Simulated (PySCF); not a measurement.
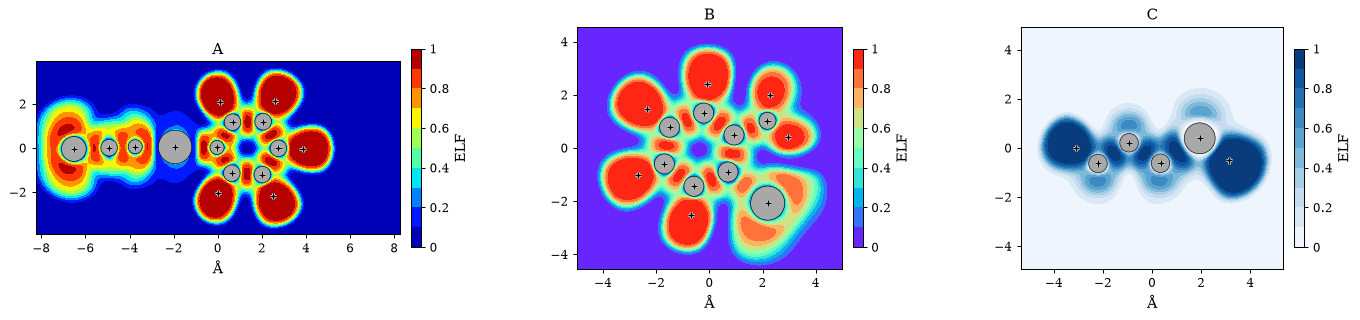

The electron localisation function of 3 systems, each on a plane through atoms (crosses mark nuclei in the plane; grey discs cover the cores).

The calculation used CAM-B3LYP/def2-SVPD, SCF density, gas phase in PySCF.

System 1: C₆H₅CuN₂S (SMILES S=C=[N][Cu]<-[n]1ccccc1), the molecular plane. Geometry: PBE0-D3(BJ)/def2-SVP.

```xyz
15

Cu   -0.0605    0.0421   -1.9346
N    -0.0240    0.0143   -0.0321
C    -0.0546   -1.1521    0.6334
C    -0.0298   -1.2181    2.0202
C     0.0291   -0.0328    2.7493
C     0.0614    1.1764    2.0593
C     0.0331    1.1571    0.6709
H    -0.0998   -2.0594    0.0266
H    -0.0573   -2.1901    2.5153
H     0.0498   -0.0514    3.8413
H     0.1077    2.1313    2.5853
H     0.0573    2.0846    0.0943
N    -0.0744    0.0570   -3.7387
C    -0.0196    0.0111   -4.9229
S     0.0490   -0.0461   -6.5237
```

System 2: C₆H₆BrN (SMILES Nc1ccccc1Br), the plane of atoms C6, C7 and Br8. Geometry: PBE0-D3(BJ)/def2-SVP.

```xyz
14

N     2.1627   -0.4060   -0.6103
C     0.8609   -0.1977   -0.2433
C     0.0798   -1.2370    0.2988
C    -1.2266   -1.0218    0.7154
C    -1.8097    0.2406    0.6051
C    -1.0622    1.2853    0.0685
C     0.2471    1.0671   -0.3471
Br    1.2348    2.5090   -1.0809
H     2.5937    0.2930   -1.2016
H     2.4542   -1.3589   -0.7715
H     0.5282   -2.2297    0.3937
H    -1.7977   -1.8552    1.1314
H    -2.8369    0.4143    0.9305
H    -1.4917    2.2834   -0.0351
```

System 3: C₃H₁₂Si₂, the plane of atoms C2, C1 and H7. Geometry: PBE0-D3(BJ)/def2-SVP.

```xyz
17

C     2.5060    0.7039    0.0503
C     1.0699    0.4766    0.4973
C     0.4011   -0.7073   -0.1989
Si   -1.3795   -1.0371    0.3494
Si   -2.7114    0.8679    0.0184
H     2.5594    0.8953   -1.0335
H     2.9600    1.5643    0.5656
H     3.1318   -0.1789    0.2592
H     0.4813    1.3937    0.3153
H     1.0444    0.3247    1.5909
H     0.9845   -1.6302   -0.0298
H     0.3941   -0.5530   -1.2929
H    -1.9618   -2.1770   -0.4286
H    -1.4168   -1.4052    1.8022
H    -2.2877    1.9836    0.9220
H    -2.5769    1.3420   -1.3963
H    -4.1545    0.5746    0.2824
```

Which map belongs to which system?

Panel A is system 1, C₆H₅CuN₂S: the plane holds Cu, N, C, H and S. C–N (1.19 Å): the ELF peaks at about 0.85 between the atoms; a multiple bond. Panel B is system 2, C₆H₆BrN: the plane holds N, C, Br and H. C–N (1.37 Å): the ELF peaks at about 0.95 between the atoms: a covalent bond. Panel C is system 3, C₃H₁₂Si₂: the plane holds C, Si and H. C–C (1.52 Å): the ELF peaks at about 0.95 between the atoms (a shared electron pair).

Timing: 3 timed runs behind this (TDDFT CAM-B3LYP/def2-SVPD; inputs of 14 to 17 atoms) took 97 s to 3.5 min of wall time each, on 1 to 2 threads of AMD EPYC or Intel Xeon at 2.5 GHz. The hosts were shared with other jobs.
